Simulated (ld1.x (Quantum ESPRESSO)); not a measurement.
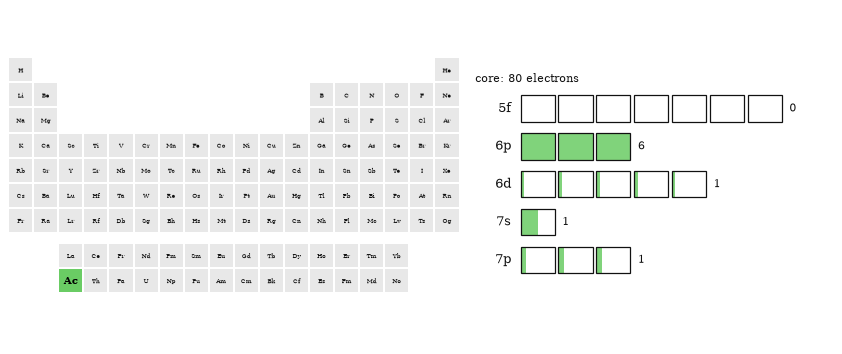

Fig. 1: Left, the place of actinium in the periodic table; right, the valence shells of the reference configuration: a box for each of the 2l + 1 orbitals, shaded by the share of the shell that is filled, with the electron count at the right.

## Pseudopotential generation for Ac

- system: actinium (Ac, Z = 89), core [Xe] 4f14 5d10 6s2, reference valence 5f0 6p6 6d1 7s1 7p1, valence charge 9.
- method: ultrasoft potential, PBE, scalar-relativistic, made with ld1.x (Quantum ESPRESSO) 7.5

**The input**
```
 &input
   title='Ac', zed=89., rel=1, dft='PBE', iswitch=3,
   config='[Rn] 5f0 6d1 7s1 7p1',
   nld=4, rlderiv=4.50, eminld=-4.0, emaxld=5.0, deld=0.02
 /
 &inputp
   pseudotype=3, tm=.true., lloc=-2, rcloc=2.75,
   nlcc=.false.,
   which_augfun='PSQ', rmatch_augfun_nc=.true.,
   file_pseudopw='Ac.UPF', file_wfcaegen='ae.wfc', file_wfcncgen='nc.wfc', file_beta='beta', file_chi='chi', file_wfcusgen='us.wfc'
 /
8
7S  1  0   1.00   0.00  3.00  3.60  0.0
7S  1  0   0.00   2.85  3.00  3.60  0.0
6P  2  1   6.00   0.00  3.85  4.15  0.0
7P  3  1   1.00   0.00  3.85  4.15  0.0
6D  3  2   1.00   0.00  3.00  4.15  0.0
6D  3  2   0.00   3.50  3.00  4.15  0.0
5F  4  3   0.00   0.00  1.50  1.80  0.0
5F  4  3   0.00   0.75  1.50  1.80  0.0
 &test
   configts(1)='5f0 6p6 6d1 7s1 7p1'
 /
```

Run as:
```bash
ld1.x < Ac.in > Ac.out
```

**The program's output**
```
     Program LD1 v.7.5
     --------------------------- All-electron run ----------------------------

     Ac
     scalar relativistic calculation

     atomic number is 89.00
     dft =PBE   lsd =0 sic =0 latt =0  beta=0.20 tr2=1.0E-14
     Exchange-correlation= PBE
                           (   1   4   3   4   0   0   0)
     mesh =1289 r(mesh) = 100.62127 a.u. xmin = -7.00 dx = 0.01250
     1 Ry =  13.60569312 eV, c = 137.03599908

     n l     nl                  e(Ry)          e(Ha)          e(eV)
     1 0     1S 1( 2.00)     -7873.6154     -3936.8077   -107125.9954
     2 0     2S 1( 2.00)     -1453.5909      -726.7954    -19777.1117
     2 1     2P 1( 6.00)     -1220.0238      -610.0119    -16599.2697
     3 0     3S 1( 2.00)      -362.5519      -181.2760     -4932.7703
     3 1     3P 1( 6.00)      -297.1749      -148.5875     -4043.2708
     4 0     4S 1( 2.00)       -90.1605       -45.0803     -1226.6967
     4 1     4P 1( 6.00)       -68.7884       -34.3942      -935.9135
     3 2     3D 1(10.00)      -237.7201      -118.8600     -3234.3465
     5 0     5S 1( 2.00)       -19.4120        -9.7060      -264.1139
     5 1     5P 1( 6.00)       -12.9696        -6.4848      -176.4601
     4 2     4D 1(10.00)       -46.3467       -23.1734      -630.5791
     6 0     6S 1( 2.00)        -3.0798        -1.5399       -41.9021
     5 2     5D 1(10.00)        -5.9865        -2.9932       -81.4501
     4 3     4F 1(14.00)       -22.2036       -11.1018      -302.0947
     6 1     6P 1( 6.00)        -1.5730        -0.7865       -21.4023
     5 3     5F 1( 0.00)        -0.0860        -0.0430        -1.1705
     6 2     6D 1( 1.00)        -0.2347        -0.1173        -3.1932
     7 0     7S 1( 1.00)        -0.3447        -0.1724        -4.6899
     7 1     7P 1( 1.00)        -0.1303        -0.0651        -1.7727

     final scf error:  8.4E-15 reached in  31 iterations

     Etot =  -51407.553484 Ry,  -25703.776742 Ha, -699435.396901 eV

     Ekin =   59735.128975 Ry,   29867.564488 Ha,  812737.833499 eV
     Encl = -129515.658417 Ry,  -64757.829209 Ha,-1762150.303046 eV
     Eh   =   19262.474612 Ry,    9631.237306 Ha,  262079.318365 eV
     Exc  =    -889.498654 Ry,    -444.749327 Ha,  -12102.245719 eV

     normalization and overlap integrals

     s(1S/1S) =  1.000000  <r> =   0.0143  <r2> =    0.0003  r(max) =   0.0086
     s(2S/2S) =  1.000000  <r> =   0.0602  <r2> =    0.0043  r(max) =   0.0510
     s(2P/2P) =  1.000000  <r> =   0.0556  <r2> =    0.0038  r(max) =   0.0428
     s(3S/3S) =  1.000000  <r> =   0.1552  <r2> =    0.0276  r(max) =   0.1439
     s(3P/3P) =  1.000000  <r> =   0.1588  <r2> =    0.0293  r(max) =   0.1457
     s(4S/4S) =  1.000000  <r> =   0.3376  <r2> =    0.1286  r(max) =   0.3203
     s(4P/4P) =  1.000000  <r> =   0.3625  <r2> =    0.1492  r(max) =   0.3409
     s(3D/3D) =  1.000000  <r> =   0.1442  <r2> =    0.0243  r(max) =   0.1193
     s(5S/5S) =  1.000000  <r> =   0.7139  <r2> =    0.5696  r(max) =   0.6780
     s(5P/5P) =  1.000000  <r> =   0.8046  <r2> =    0.7266  r(max) =   0.7493
     s(4D/4D) =  1.000000  <r> =   0.3773  <r2> =    0.1639  r(max) =   0.3452
     s(6S/6S) =  1.000000  <r> =   1.5987  <r2> =    2.8544  r(max) =   1.4533
     s(5D/5D) =  1.000000  <r> =   0.9606  <r2> =    1.0494  r(max) =   0.8597
     s(4F/4F) =  1.000000  <r> =   0.3787  <r2> =    0.1688  r(max) =   0.3009
     s(6P/6P) =  1.000000  <r> =   1.9688  <r2> =    4.3601  r(max) =   1.7531
     s(5F/5F) =  1.000000  <r> =   2.0349  <r2> =    5.7221  r(max) =   1.2666
     s(6D/6D) =  1.000000  <r> =   3.4040  <r2> =   13.7241  r(max) =   2.5828
     s(7S/7S) =  1.000000  <r> =   4.2587  <r2> =   20.4329  r(max) =   3.7112
     s(7P/7P) =  1.000000  <r> =   6.0400  <r2> =   41.3928  r(max) =   5.1365

     ------------------------ End of All-electron run ------------------------

     --------------------- Generating US pseudopotential ---------------------

      Generating local potential from pseudized AE potential:
      Matching radius rcloc =   2.7500
      Enforcing V''(0)=0 (lloc=-2)

      Local pseudo, rcloc= 2.749 Estimated cut-off energy=     4.26 Ry
      Wfc-us  7S rcutus= 3.620  Estimated cut-off energy=     9.38 Ry
      Wfc-us  7S rcutus= 3.620  Estimated cut-off energy=     8.46 Ry
      Wfc-us  6P rcutus= 4.102  Estimated cut-off energy=     5.38 Ry
      Wfc-us  7P rcutus= 4.102  Estimated cut-off energy=    10.05 Ry
      Wfc-us  6D rcutus= 4.102  Estimated cut-off energy=     6.91 Ry
      Wfc-us  6D rcutus= 4.102  Estimated cut-off energy=    10.89 Ry
      Wfc-us  5F rcutus= 1.797  Estimated cut-off energy=    48.10 Ry
      Wfc-us  5F rcutus= 1.797  Estimated cut-off energy=    52.15 Ry

      Problem with multipole  6  2:  6  2 l3=  4     -0.0000119

     Q pseudized with Bessel functions
     Expected ecutrho=     273.1697 due to l1=  3   l2=  3

       Warning: n=1, l=0 expected 0 nodes, found 1
       Setting wfc to zero for this iteration
       (This warning will only be printed once per wavefunction)

       Zero norm: self consistency problem; state:  4 (l=  0, j=0.0)

     ------------------- End of pseudopotential generation -------------------

     --------------------------- All-electron run ----------------------------

     Ac
     scalar relativistic calculation

     atomic number is 89.00
     dft =PBE   lsd =0 sic =0 latt =0  beta=0.20 tr2=1.0E-14
     Exchange-correlation= PBE
                           (   1   4   3   4   0   0   0)
     mesh =1289 r(mesh) = 100.62127 a.u. xmin = -7.00 dx = 0.01250
     1 Ry =  13.60569312 eV, c = 137.03599908

     n l     nl                  e(Ry)          e(Ha)          e(eV)
     1 0     1S 1( 2.00)     -7873.6154     -3936.8077   -107125.9954
     2 0     2S 1( 2.00)     -1453.5909      -726.7954    -19777.1117
     2 1     2P 1( 6.00)     -1220.0238      -610.0119    -16599.2697
     3 0     3S 1( 2.00)      -362.5519      -181.2760     -4932.7703
     3 1     3P 1( 6.00)      -297.1749      -148.5875     -4043.2708
     4 0     4S 1( 2.00)       -90.1605       -45.0803     -1226.6967
     4 1     4P 1( 6.00)       -68.7884       -34.3942      -935.9135
     3 2     3D 1(10.00)      -237.7201      -118.8600     -3234.3465
     5 0     5S 1( 2.00)       -19.4120        -9.7060      -264.1139
     5 1     5P 1( 6.00)       -12.9696        -6.4848      -176.4601
     4 2     4D 1(10.00)       -46.3467       -23.1734      -630.5791
     6 0     6S 1( 2.00)        -3.0798        -1.5399       -41.9021
     5 2     5D 1(10.00)        -5.9865        -2.9932       -81.4501
     4 3     4F 1(14.00)       -22.2036       -11.1018      -302.0947
     6 1     6P 1( 6.00)        -1.5730        -0.7865       -21.4023
     5 3     5F 1( 0.00)        -0.0860        -0.0430        -1.1705
     6 2     6D 1( 1.00)        -0.2347        -0.1173        -3.1932
     7 0     7S 1( 1.00)        -0.3447        -0.1724        -4.6899
     7 1     7P 1( 1.00)        -0.1303        -0.0651        -1.7727

     final scf error:  8.4E-15 reached in  31 iterations

     Etot =  -51407.553484 Ry,  -25703.776742 Ha, -699435.396901 eV

     Ekin =   59735.128975 Ry,   29867.564488 Ha,  812737.833499 eV
     Encl = -129515.658417 Ry,  -64757.829209 Ha,-1762150.303046 eV
     Eh   =   19262.474612 Ry,    9631.237306 Ha,  262079.318365 eV
     Exc  =    -889.498654 Ry,    -444.749327 Ha,  -12102.245719 eV

     normalization and overlap integrals

     s(1S/1S) =  1.000000  <r> =   0.0143  <r2> =    0.0003  r(max) =   0.0086
     s(2S/2S) =  1.000000  <r> =   0.0602  <r2> =    0.0043  r(max) =   0.0510
     s(2P/2P) =  1.000000  <r> =   0.0556  <r2> =    0.0038  r(max) =   0.0428
     s(3S/3S) =  1.000000  <r> =   0.1552  <r2> =    0.0276  r(max) =   0.1439
     s(3P/3P) =  1.000000  <r> =   0.1588  <r2> =    0.0293  r(max) =   0.1457
     s(4S/4S) =  1.000000  <r> =   0.3376  <r2> =    0.1286  r(max) =   0.3203
     s(4P/4P) =  1.000000  <r> =   0.3625  <r2> =    0.1492  r(max) =   0.3409
     s(3D/3D) =  1.000000  <r> =   0.1442  <r2> =    0.0243  r(max) =   0.1193
     s(5S/5S) =  1.000000  <r> =   0.7139  <r2> =    0.5696  r(max) =   0.6780
     s(5P/5P) =  1.000000  <r> =   0.8046  <r2> =    0.7266  r(max) =   0.7493
     s(4D/4D) =  1.000000  <r> =   0.3773  <r2> =    0.1639  r(max) =   0.3452
     s(6S/6S) =  1.000000  <r> =   1.5987  <r2> =    2.8544  r(max) =   1.4533
     s(5D/5D) =  1.000000  <r> =   0.9606  <r2> =    1.0494  r(max) =   0.8597
     s(4F/4F) =  1.000000  <r> =   0.3787  <r2> =    0.1688  r(max) =   0.3009
     s(6P/6P) =  1.000000  <r> =   1.9688  <r2> =    4.3601  r(max) =   1.7531
     s(5F/5F) =  1.000000  <r> =   2.0349  <r2> =    5.7221  r(max) =   1.2666
     s(6D/6D) =  1.000000  <r> =   3.4040  <r2> =   13.7241  r(max) =   2.5828
     s(7S/7S) =  1.000000  <r> =   4.2587  <r2> =   20.4329  r(max) =   3.7112
     s(7P/7P) =  1.000000  <r> =   6.0400  <r2> =   41.3928  r(max) =   5.1365

     ------------------------ End of All-electron run ------------------------

     Computing logarithmic derivative in   4.50475

       Warning: n=2, l=1 expected 0 nodes, found 1
       Setting wfc to zero for this iteration
       (This warning will only be printed once per wavefunction)

       Zero norm: self consistency problem; state:  2 (l=  1, j=0.0)
       Zero norm: self consistency problem; state:  4 (l=  0, j=0.0)

       Warning: n=3, l=1 expected 1 nodes, found 2
       Setting wfc to zero for this iteration
       (This warning will only be printed once per wavefunction)

       Zero norm: self consistency problem; state:  5 (l=  1, j=0.0)

 %%%%%%%%%%%%%%%%%%%%%%%%%%%%%%%%%%%%%%%%%%%%%%%%%%%%%%%%%%%%%%%%%%%%%%%%%%%%%%
     Error in routine chargeps (1):
     negative rho
 %%%%%%%%%%%%%%%%%%%%%%%%%%%%%%%%%%%%%%%%%%%%%%%%%%%%%%%%%%%%%%%%%%%%%%%%%%%%%%

     stopping ...
```

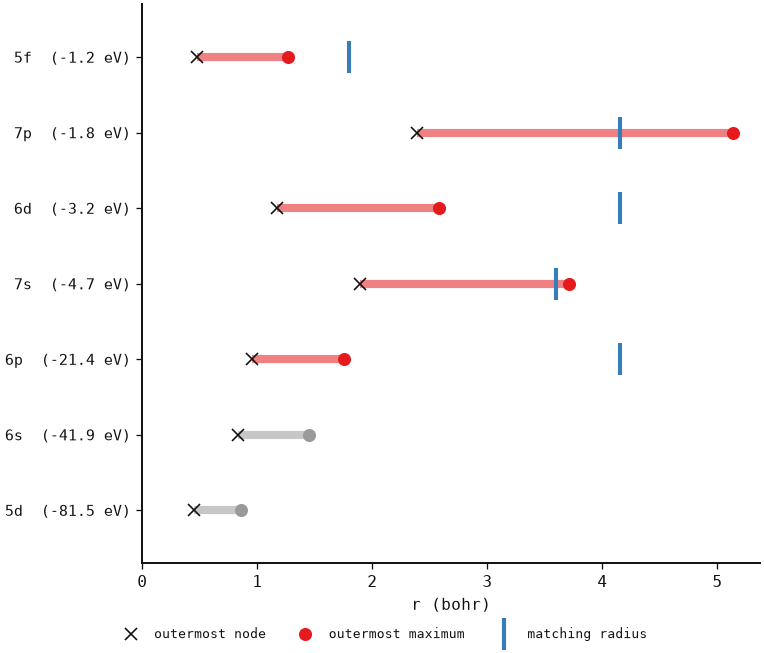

Fig. 2: Outer shells of the all-electron reference atom: each bar runs from the outermost node (or the nucleus) to the outermost maximum of u(r); the tick is the radius chosen for the pseudo-wave. Shells without a tick have no pseudo-wave of their own. Levels, nodes and maxima are from ld1.x, scalar-relativistic.

- Radii against the shells: 6p: 4.15 bohr, outside the maximum; 7s: 3.60 bohr, between node and maximum; 6d: 4.15 bohr, outside the maximum; 7p: 4.15 bohr, between node and maximum; 5f: 1.80 bohr, outside the maximum.

**What the run reported**

```
 quantity                      value
  outcome        ended with an error
 hardware  1 CPU thread, shared host
wall time                     0.78 s
```

**Diagnosis**

The generator stopped with the message “chargeps: negative rho”. In words: the spherical valence density built from the smooth waves and the augmentation charge turned negative at some radius.
